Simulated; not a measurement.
**GeNH5Cl2O: molecular dynamics (part 1 of 3)**

System: GeNH5Cl2O.
Method: RKS PBE/def2-SVP.

It belongs to a series of runs on one base structure; here: dynamics from the highest image of the converged band. Figures and captions count atoms from 1; the log counts them from 0 in places.

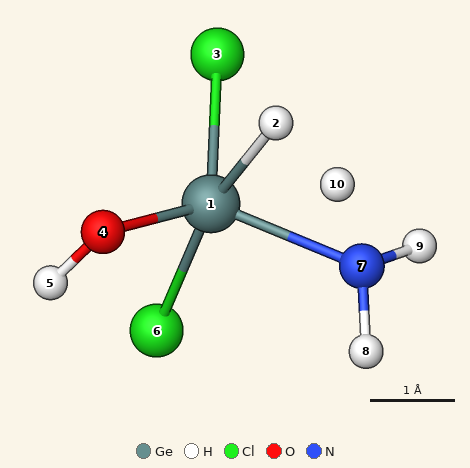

**Figure 1.** The structure as given in the input (ball-and-stick view, seen at a tilt; atoms are numbered from 1 in the order of the input). Sticks mark near contacts. Bond lengths as drawn: Cl–Ge 2.18 to 2.24 Å, Ge–H 1.87 Å, Ge–N 1.98 Å, Ge–O 1.79 Å, H–N 1.03 Å and H–O 0.98 Å.

**Input**
```yaml
crystal:
  periodic: [false, false, false]
  atoms:
    - { symbol: Ge, position_ang: [0.319618, -0.200027, -0.099518] }
    - { symbol: H, position_ang: [0.840195, 0.483748, 1.555742] }
    - { symbol: Cl, position_ang: [2.123498, 0.633196, -0.999921] }
    - { symbol: O, position_ang: [-1.180287, 0.727044, 0.198476] }
    - { symbol: H, position_ang: [-1.771256, 0.519684, -0.557236] }
    - { symbol: Cl, position_ang: [-0.448004, -1.399814, -1.828548] }
    - { symbol: "N", position_ang: [0.712077, -1.710611, 1.123961] }
    - { symbol: H, position_ang: [-0.029636, -2.421498, 1.229925] }
    - { symbol: H, position_ang: [1.59524, -2.191587, 0.890249] }
    - { symbol: H, position_ang: [0.838355, -0.544235, 1.762968] }
basis:
  gaussian: { orbitals: def2-SVP }
hamiltonian:
  xc: pbe
md:
  timestep: 0.5
  n_steps: 200
  ensemble: nve
  temperature: 100.0
  initial_velocities: maxwell_boltzmann
  seed: 9423
```

Launched with:
```bash
dft run input.yaml --threads 4 --pin off --max-ram 5120MiB --backend cpu --events-out ev --progress --plain --runs-dir out
```

**Log**
```
Engine: dft, aarch64-unknown-linux-gnu
Functional definition: PBE
  parameter kappa = 0.804
  parameter beta = 0.06672455060314922
  exchange = pbe_x(kappa = kappa, mu = beta*pi^2/3)
  correlation = pbe_c(beta = beta)
1346 factors; their error is unknown
mean field evaluation 1: about -85131.3393 eV, gradient 7.9e1 eV
mean field evaluation 2: about -85060.4888 eV, gradient 1.9e2 eV
mean field evaluation 4: about -85141.9031 eV, gradient 2.1e1 eV
mean field evaluation 8: about -85142.7856 eV, gradient 1.1e-1 eV
mean field evaluation 16: about -85142.7107 eV, gradient 2.2e-3 eV
mean field -85142.71074407 eV, -3128.9369080424 hartree, gradient 2.2e-5 eV, S^2 0.000000; 0 other end points of the search recorded, 0 dependent functions left out
the calculation of the forces begins
reference -85142.71077793 eV, -3128.9369092867 hartree; 43, 43 occupied and 78, 78 virtual orbitals, 1346 factors
md step     0: t =     0.00 fs  T =   100.0 K  F+E_penalty+E_count = -85142.71074407 eV  E_kin = 0.103408 eV  conserved = -85142.60733607 eV  (30 SCF iters)
these checks for a lower state are left out or cut short: starts, cluster_reference, orbital_swaps, neighbouring_geometries, increment
1346 factors; their error is unknown
mean field -85142.70795757 eV, -3128.9368056403 hartree, gradient 1.2e-5 eV, S^2 0.000000; 0 other end points of the search recorded, 0 dependent functions left out
the calculation of the forces begins
reference -85142.70799151 eV, -3128.9368068877 hartree; 43, 43 occupied and 78, 78 virtual orbitals, 1346 factors
md step     1: t =     0.50 fs  T =    97.4 K  F+E_penalty+E_count = -85142.70795757 eV  E_kin = 0.100698 eV  conserved = -85142.60725945 eV  (32 SCF iters)
[... from here on the SCF iterations and repeated set-up lines of each step are left out, up to the last step ...]
md step     2: t =     1.00 fs  T =    90.3 K  F+E_penalty+E_count = -85142.70042744 eV  E_kin = 0.093339 eV  conserved = -85142.60708822 eV  (32 SCF iters)
md step     3: t =     1.50 fs  T =    81.1 K  F+E_penalty+E_count = -85142.69079864 eV  E_kin = 0.083905 eV  conserved = -85142.60689354 eV  (33 SCF iters)
md step     4: t =     2.00 fs  T =    72.9 K  F+E_penalty+E_count = -85142.68212132 eV  E_kin = 0.075380 eV  conserved = -85142.60674172 eV  (32 SCF iters)
md step     5: t =     2.50 fs  T =    67.8 K  F+E_penalty+E_count = -85142.67679599 eV  E_kin = 0.070120 eV  conserved = -85142.60667648 eV  (32 SCF iters)
md step     6: t =     3.00 fs  T =    66.9 K  F+E_penalty+E_count = -85142.67587055 eV  E_kin = 0.069160 eV  conserved = -85142.60671079 eV  (32 SCF iters)
md step     7: t =     3.50 fs  T =    69.6 K  F+E_penalty+E_count = -85142.67882541 eV  E_kin = 0.071999 eV  conserved = -85142.60682650 eV  (32 SCF iters)
md step     8: t =     4.00 fs  T =    74.3 K  F+E_penalty+E_count = -85142.68386077 eV  E_kin = 0.076882 eV  conserved = -85142.60697925 eV  (32 SCF iters)
md step     9: t =     4.50 fs  T =    78.8 K  F+E_penalty+E_count = -85142.68861284 eV  E_kin = 0.081506 eV  conserved = -85142.60710718 eV  (32 SCF iters)
md step    10: t =     5.00 fs  T =    81.2 K  F+E_penalty+E_count = -85142.69113900 eV  E_kin = 0.083991 eV  conserved = -85142.60714792 eV  (32 SCF iters)
md step    11: t =     5.50 fs  T =    81.1 K  F+E_penalty+E_count = -85142.69088968 eV  E_kin = 0.083826 eV  conserved = -85142.60706338 eV  (32 SCF iters)
md step    12: t =     6.00 fs  T =    79.7 K  F+E_penalty+E_count = -85142.68927533 eV  E_kin = 0.082410 eV  conserved = -85142.60686491 eV  (32 SCF iters)
md step    13: t =     6.50 fs  T =    80.1 K  F+E_penalty+E_count = -85142.68945480 eV  E_kin = 0.082833 eV  conserved = -85142.60662172 eV  (32 SCF iters)
md step    14: t =     7.00 fs  T =    85.9 K  F+E_penalty+E_count = -85142.69524446 eV  E_kin = 0.088808 eV  conserved = -85142.60643661 eV  (32 SCF iters)
md step    15: t =     7.50 fs  T =    99.8 K  F+E_penalty+E_count = -85142.70954664 eV  E_kin = 0.103155 eV  conserved = -85142.60639166 eV  (32 SCF iters)
md step    16: t =     8.00 fs  T =   122.4 K  F+E_penalty+E_count = -85142.73311454 eV  E_kin = 0.126615 eV  conserved = -85142.60649986 eV  (32 SCF iters)
md step    17: t =     8.50 fs  T =   152.5 K  F+E_penalty+E_count = -85142.76437867 eV  E_kin = 0.157682 eV  conserved = -85142.60669647 eV  (32 SCF iters)
md step    18: t =     9.00 fs  T =   187.2 K  F+E_penalty+E_count = -85142.80042448 eV  E_kin = 0.193537 eV  conserved = -85142.60688795 eV  (31 SCF iters)
md step    19: t =     9.50 fs  T =   223.8 K  F+E_penalty+E_count = -85142.83844881 eV  E_kin = 0.231441 eV  conserved = -85142.60700733 eV  (32 SCF iters)
md step    20: t =    10.00 fs  T =   260.9 K  F+E_penalty+E_count = -85142.87683152 eV  E_kin = 0.269787 eV  conserved = -85142.60704402 eV  (30 SCF iters)
md step    21: t =    10.50 fs  T =   298.2 K  F+E_penalty+E_count = -85142.91535482 eV  E_kin = 0.308324 eV  conserved = -85142.60703040 eV  (30 SCF iters)
md step    22: t =    11.00 fs  T =   336.3 K  F+E_penalty+E_count = -85142.95473282 eV  E_kin = 0.347726 eV  conserved = -85142.60700637 eV  (30 SCF iters)
md step    23: t =    11.50 fs  T =   376.2 K  F+E_penalty+E_count = -85142.99596418 eV  E_kin = 0.388973 eV  conserved = -85142.60699154 eV  (30 SCF iters)
md step    24: t =    12.00 fs  T =   418.7 K  F+E_penalty+E_count = -85143.03992230 eV  E_kin = 0.432933 eV  conserved = -85142.60698920 eV  (30 SCF iters)
md step    25: t =    12.50 fs  T =   464.3 K  F+E_penalty+E_count = -85143.08716342 eV  E_kin = 0.480148 eV  conserved = -85142.60701582 eV  (30 SCF iters)
md step    26: t =    13.00 fs  T =   513.0 K  F+E_penalty+E_count = -85143.13756734 eV  E_kin = 0.530441 eV  conserved = -85142.60712614 eV  (29 SCF iters)
md step    27: t =    13.50 fs  T =   563.0 K  F+E_penalty+E_count = -85143.18954536 eV  E_kin = 0.582163 eV  conserved = -85142.60738198 eV  (29 SCF iters)
md step    28: t =    14.00 fs  T =   610.7 K  F+E_penalty+E_count = -85143.23927127 eV  E_kin = 0.631495 eV  conserved = -85142.60777638 eV  (29 SCF iters)
md step    29: t =    14.50 fs  T =   650.6 K  F+E_penalty+E_count = -85143.28095427 eV  E_kin = 0.672762 eV  conserved = -85142.60819190 eV  (29 SCF iters)
md step    30: t =    15.00 fs  T =   677.1 K  F+E_penalty+E_count = -85143.30866848 eV  E_kin = 0.700213 eV  conserved = -85142.60845543 eV  (29 SCF iters)
md step    31: t =    15.50 fs  T =   687.0 K  F+E_penalty+E_count = -85143.31890011 eV  E_kin = 0.710445 eV  conserved = -85142.60845504 eV  (29 SCF iters)
md step    32: t =    16.00 fs  T =   680.7 K  F+E_penalty+E_count = -85143.31215274 eV  E_kin = 0.703938 eV  conserved = -85142.60821453 eV  (29 SCF iters)
md step    33: t =    16.50 fs  T =   662.2 K  F+E_penalty+E_count = -85143.29257682 eV  E_kin = 0.684718 eV  conserved = -85142.60785873 eV  (29 SCF iters)
md step    34: t =    17.00 fs  T =   636.8 K  F+E_penalty+E_count = -85143.26607330 eV  E_kin = 0.658549 eV  conserved = -85142.60752392 eV  (29 SCF iters)
md step    35: t =    17.50 fs  T =   610.1 K  F+E_penalty+E_count = -85143.23821881 eV  E_kin = 0.630939 eV  conserved = -85142.60727945 eV  (29 SCF iters)
md step    36: t =    18.00 fs  T =   586.1 K  F+E_penalty+E_count = -85143.21314881 eV  E_kin = 0.606028 eV  conserved = -85142.60712033 eV  (29 SCF iters)
md step    37: t =    18.50 fs  T =   567.2 K  F+E_penalty+E_count = -85143.19356399 eV  E_kin = 0.586553 eV  conserved = -85142.60701060 eV  (30 SCF iters)
md step    38: t =    19.00 fs  T =   555.4 K  F+E_penalty+E_count = -85143.18123813 eV  E_kin = 0.574305 eV  conserved = -85142.60693303 eV  (31 SCF iters)
md step    39: t =    19.50 fs  T =   551.6 K  F+E_penalty+E_count = -85143.17729721 eV  E_kin = 0.570393 eV  conserved = -85142.60690440 eV  (29 SCF iters)
md step    40: t =    20.00 fs  T =   556.1 K  F+E_penalty+E_count = -85143.18202596 eV  E_kin = 0.575072 eV  conserved = -85142.60695347 eV  (30 SCF iters)
md step    41: t =    20.50 fs  T =   568.1 K  F+E_penalty+E_count = -85143.19450544 eV  E_kin = 0.587420 eV  conserved = -85142.60708539 eV  (30 SCF iters)
md step    42: t =    21.00 fs  T =   585.4 K  F+E_penalty+E_count = -85143.21258557 eV  E_kin = 0.605323 eV  conserved = -85142.60726253 eV  (30 SCF iters)
md step    43: t =    21.50 fs  T =   605.4 K  F+E_penalty+E_count = -85143.23348966 eV  E_kin = 0.626079 eV  conserved = -85142.60741083 eV  (30 SCF iters)
md step    44: t =    22.00 fs  T =   626.1 K  F+E_penalty+E_count = -85143.25493231 eV  E_kin = 0.647474 eV  conserved = -85142.60745870 eV  (30 SCF iters)
md step    45: t =    22.50 fs  T =   646.7 K  F+E_penalty+E_count = -85143.27617179 eV  E_kin = 0.668784 eV  conserved = -85142.60738809 eV  (30 SCF iters)
md step    46: t =    23.00 fs  T =   668.2 K  F+E_penalty+E_count = -85143.29822722 eV  E_kin = 0.690962 eV  conserved = -85142.60726556 eV  (30 SCF iters)
md step    47: t =    23.50 fs  T =   692.0 K  F+E_penalty+E_count = -85143.32284474 eV  E_kin = 0.715635 eV  conserved = -85142.60721008 eV  (30 SCF iters)
md step    48: t =    24.00 fs  T =   718.9 K  F+E_penalty+E_count = -85143.35072889 eV  E_kin = 0.743425 eV  conserved = -85142.60730431 eV  (30 SCF iters)
md step    49: t =    24.50 fs  T =   747.4 K  F+E_penalty+E_count = -85143.38034164 eV  E_kin = 0.772824 eV  conserved = -85142.60751802 eV  (30 SCF iters)
md step    50: t =    25.00 fs  T =   774.2 K  F+E_penalty+E_count = -85143.40831093 eV  E_kin = 0.800575 eV  conserved = -85142.60773578 eV  (30 SCF iters)
md step    51: t =    25.50 fs  T =   796.2 K  F+E_penalty+E_count = -85143.43115560 eV  E_kin = 0.823316 eV  conserved = -85142.60783957 eV  (30 SCF iters)
md step    52: t =    26.00 fs  T =   811.6 K  F+E_penalty+E_count = -85143.44706584 eV  E_kin = 0.839280 eV  conserved = -85142.60778617 eV  (30 SCF iters)
md step    53: t =    26.50 fs  T =   821.0 K  F+E_penalty+E_count = -85143.45661533 eV  E_kin = 0.849001 eV  conserved = -85142.60761462 eV  (30 SCF iters)
md step    54: t =    27.00 fs  T =   826.7 K  F+E_penalty+E_count = -85143.46225265 eV  E_kin = 0.854852 eV  conserved = -85142.60740058 eV  (30 SCF iters)
md step    55: t =    27.50 fs  T =   831.6 K  F+E_penalty+E_count = -85143.46718796 eV  E_kin = 0.859979 eV  conserved = -85142.60720878 eV  (30 SCF iters)
md step    56: t =    28.00 fs  T =   838.7 K  F+E_penalty+E_count = -85143.47438555 eV  E_kin = 0.867313 eV  conserved = -85142.60707221 eV  (30 SCF iters)
md step    57: t =    28.50 fs  T =   850.0 K  F+E_penalty+E_count = -85143.48599709 eV  E_kin = 0.878997 eV  conserved = -85142.60700052 eV  (30 SCF iters)
md step    58: t =    29.00 fs  T =   866.6 K  F+E_penalty+E_count = -85143.50314651 eV  E_kin = 0.896147 eV  conserved = -85142.60699944 eV  (30 SCF iters)
md step    59: t =    29.50 fs  T =   888.5 K  F+E_penalty+E_count = -85143.52582440 eV  E_kin = 0.918750 eV  conserved = -85142.60707433 eV  (30 SCF iters)
md step    60: t =    30.00 fs  T =   914.4 K  F+E_penalty+E_count = -85143.55281960 eV  E_kin = 0.945599 eV  conserved = -85142.60722075 eV  (30 SCF iters)
md step    61: t =    30.50 fs  T =   942.3 K  F+E_penalty+E_count = -85143.58183795 eV  E_kin = 0.974431 eV  conserved = -85142.60740668 eV  (30 SCF iters)
md step    62: t =    31.00 fs  T =   969.4 K  F+E_penalty+E_count = -85143.61004650 eV  E_kin = 1.002479 eV  conserved = -85142.60756731 eV  (30 SCF iters)
md step    63: t =    31.50 fs  T =   993.6 K  F+E_penalty+E_count = -85143.63507978 eV  E_kin = 1.027450 eV  conserved = -85142.60762946 eV  (29 SCF iters)
md step    64: t =    32.00 fs  T =  1014.0 K  F+E_penalty+E_count = -85143.65611236 eV  E_kin = 1.048548 eV  conserved = -85142.60756439 eV  (29 SCF iters)
md step    65: t =    32.50 fs  T =  1031.6 K  F+E_penalty+E_count = -85143.67420875 eV  E_kin = 1.066776 eV  conserved = -85142.60743241 eV  (29 SCF iters)
md step    66: t =    33.00 fs  T =  1048.2 K  F+E_penalty+E_count = -85143.69132371 eV  E_kin = 1.083952 eV  conserved = -85142.60737168 eV  (29 SCF iters)
md step    67: t =    33.50 fs  T =  1064.5 K  F+E_penalty+E_count = -85143.70826488 eV  E_kin = 1.100778 eV  conserved = -85142.60748639 eV  (29 SCF iters)
md step    68: t =    34.00 fs  T =  1078.7 K  F+E_penalty+E_count = -85143.72317196 eV  E_kin = 1.115428 eV  conserved = -85142.60774378 eV  (29 SCF iters)
md step    69: t =    34.50 fs  T =  1087.0 K  F+E_penalty+E_count = -85143.73203696 eV  E_kin = 1.124060 eV  conserved = -85142.60797663 eV  (29 SCF iters)
md step    70: t =    35.00 fs  T =  1086.2 K  F+E_penalty+E_count = -85143.73118767 eV  E_kin = 1.123175 eV  conserved = -85142.60801298 eV  (30 SCF iters)
md step    71: t =    35.50 fs  T =  1075.4 K  F+E_penalty+E_count = -85143.71984438 eV  E_kin = 1.112030 eV  conserved = -85142.60781449 eV  (30 SCF iters)
md step    72: t =    36.00 fs  T =  1057.2 K  F+E_penalty+E_count = -85143.70074600 eV  E_kin = 1.093249 eV  conserved = -85142.60749740 eV  (30 SCF iters)
md step    73: t =    36.50 fs  T =  1036.0 K  F+E_penalty+E_count = -85143.67850699 eV  E_kin = 1.071277 eV  conserved = -85142.60722951 eV  (30 SCF iters)
md step    74: t =    37.00 fs  T =  1015.4 K  F+E_penalty+E_count = -85143.65715560 eV  E_kin = 1.050048 eV  conserved = -85142.60710740 eV  (30 SCF iters)
md step    75: t =    37.50 fs  T =   997.5 K  F+E_penalty+E_count = -85143.63863932 eV  E_kin = 1.031522 eV  conserved = -85142.60711734 eV  (31 SCF iters)
md step    76: t =    38.00 fs  T =   982.3 K  F+E_penalty+E_count = -85143.62291930 eV  E_kin = 1.015731 eV  conserved = -85142.60718877 eV  (30 SCF iters)
md step    77: t =    38.50 fs  T =   968.7 K  F+E_penalty+E_count = -85143.60894522 eV  E_kin = 1.001680 eV  conserved = -85142.60726539 eV  (30 SCF iters)
md step    78: t =    39.00 fs  T =   955.6 K  F+E_penalty+E_count = -85143.59549742 eV  E_kin = 0.988167 eV  conserved = -85142.60733032 eV  (30 SCF iters)
md step    79: t =    39.50 fs  T =   942.0 K  F+E_penalty+E_count = -85143.58150167 eV  E_kin = 0.974118 eV  conserved = -85142.60738379 eV  (30 SCF iters)
md step    80: t =    40.00 fs  T =   927.1 K  F+E_penalty+E_count = -85143.56609554 eV  E_kin = 0.958684 eV  conserved = -85142.60741127 eV  (29 SCF iters)
md step    81: t =    40.50 fs  T =   910.5 K  F+E_penalty+E_count = -85143.54888048 eV  E_kin = 0.941503 eV  conserved = -85142.60737721 eV  (30 SCF iters)
md step    82: t =    41.00 fs  T =   892.8 K  F+E_penalty+E_count = -85143.53045185 eV  E_kin = 0.923201 eV  conserved = -85142.60725121 eV  (30 SCF iters)
md step    83: t =    41.50 fs  T =   875.9 K  F+E_penalty+E_count = -85143.51281248 eV  E_kin = 0.905762 eV  conserved = -85142.60705031 eV  (30 SCF iters)
md step    84: t =    42.00 fs  T =   862.8 K  F+E_penalty+E_count = -85143.49905551 eV  E_kin = 0.892197 eV  conserved = -85142.60685817 eV  (30 SCF iters)
md step    85: t =    42.50 fs  T =   856.1 K  F+E_penalty+E_count = -85143.49209359 eV  E_kin = 0.885311 eV  conserved = -85142.60678218 eV  (30 SCF iters)
md step    86: t =    43.00 fs  T =   857.0 K  F+E_penalty+E_count = -85143.49310596 eV  E_kin = 0.886246 eV  conserved = -85142.60685962 eV  (30 SCF iters)
md step    87: t =    43.50 fs  T =   864.5 K  F+E_penalty+E_count = -85143.50097877 eV  E_kin = 0.893958 eV  conserved = -85142.60702078 eV  (29 SCF iters)
md step    88: t =    44.00 fs  T =   876.3 K  F+E_penalty+E_count = -85143.51333919 eV  E_kin = 0.906199 eV  conserved = -85142.60714026 eV  (30 SCF iters)
md step    89: t =    44.50 fs  T =   890.9 K  F+E_penalty+E_count = -85143.52836719 eV  E_kin = 0.921213 eV  conserved = -85142.60715376 eV  (31 SCF iters)
```

Time and hardware: the PBE/def2-SVP dynamics run behind this (10 atoms in its input) took 3.6 min (wall time) on 4 threads of Arm Neoverse V2, with a peak memory of 0.19 GiB. The host was shared, and the program was a development build.
